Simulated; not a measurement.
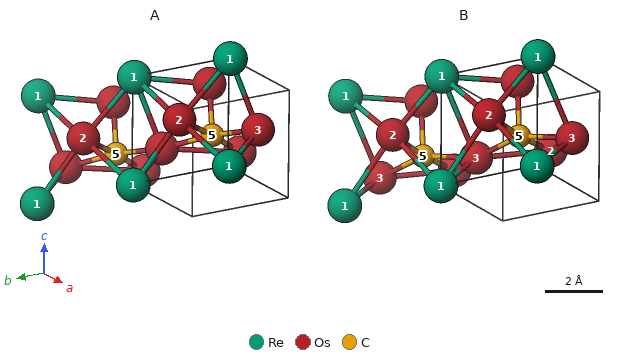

Two geometries of solid ReOs3C (built on the cubic perovskite type) (coarse preliminary run), drawn at one scale. One is the start of a relaxation, the other its converged end. A ball-and-stick model of the cell of the calculation, repeated 1 × 2 × 1 with one cell outlined, seen from a free direction.

Level of theory: DFT PBE, scalar-relativistic, plane waves, PAW. Settings: plane-wave cutoff 420 eV; k-point mesh 6 × 6 × 6; occupations gaussian; smearing width 0.1 eV; no spin polarisation; cell and atoms relaxed; force threshold 0.015 eV/Å; at most 120 steps.

> Which geometry has the lower energy?

Structure B is the relaxed one. The atom that moves furthest relative to the cell is an Os atom (0.35 Å along [2 0 −1]). By element the largest moves are Os 0.35 Å, C 0.14 Å, Re 0.07 Å. The volume changes by +6.7 %, with a 3.927 → 4.109 Å (+4.6 %), b 3.955 → 3.988 Å (+0.8 %), c 4.065 → 4.109 Å (+1.1 %), α 89.3° → 89.9°, β 89.0° → 90.5°, γ 91.5° → 90.1°. Among the contacts that change: Os–Re 2.783 → 3.279 Å, Os–Os 2.708 → 3.104 Å, Os–Os 2.833 → 3.121 Å, Os–Re 2.826 → 2.558 Å. Among the angles between lasting bonds that change: Os–C–Os 83.8° → 99.7°, Os–C–Os 168.4° → 153.1°, Os–C–Os 93.3° → 81.3°. Within 0.06 Å the space group is P1 at the start and Amm2 at the end; at a tighter tolerance it can be lower. After 15 accepted moves (18 points after the start) the energy has fallen by 127 meV per atom. Largest force component: 2.5 eV/Å at the start, 0.0074 eV/Å at the end. The pressure goes from 21.15 to 0.03 GPa. The line search rejected the trial step at point 8 of the run, counted from 0. At 2 points the geometry stayed and the basis and grid were re-selected for the new cell (energy shift of 1.1 meV per atom at most each time).

Run time: the PBE cell relaxation behind this (5 atoms in its input) took 2.4 min of wall time on one thread of AMD EPYC 9R45 (Zen 5), with a peak memory of 0.57 GiB. The command was `dft run input.yaml --threads 1 --pin off --max-ram 2560MiB --backend cpu --events-out ev --progress --plain --runs-dir out`. The host was shared, so the time is rough. The program was a development build.
